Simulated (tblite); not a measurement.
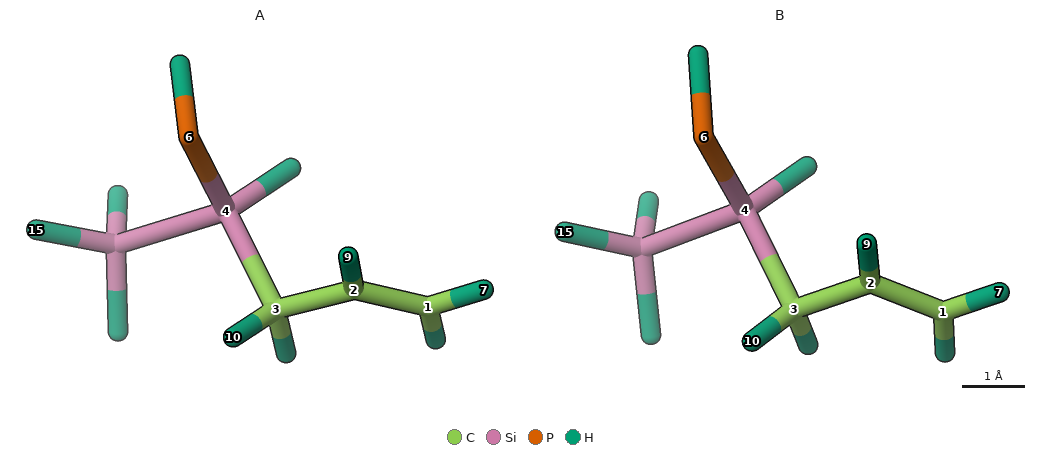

Two geometries of C3H10PSi2 (multiplicity 2), drawn at one scale. One is the start of a relaxation, the other its converged end. Style: stick. Shown from a free direction.

Method: GFN2-xTB geometry optimisation, gas phase in tblite 0.8.0. 

Which geometry has the lower energy?

Answer. Structure A is the relaxed one. The atom that moves furthest after the best rigid fit is an H atom (0.28 Å). Largest moves by element: H 0.28 Å, Si 0.14 Å, C 0.14 Å, P 0.11 Å. Among the contacts that change: Si–Si 2.246 → 2.342 Å, P–Si 2.143 → 2.215 Å, C–C 1.347 → 1.321 Å, C–H 1.115 → 1.090 Å. Bond angles that change, for instance: Si–P–H 107.3° → 94.0°, C–C–C 118.9° → 124.7°, C–C–Si 104.5° → 110.1°. After 67 geometry steps the energy has fallen by 9.32 kcal/mol. Cost: 0.43 s on 1 thread of Arm Neoverse V2, with other jobs on the host.
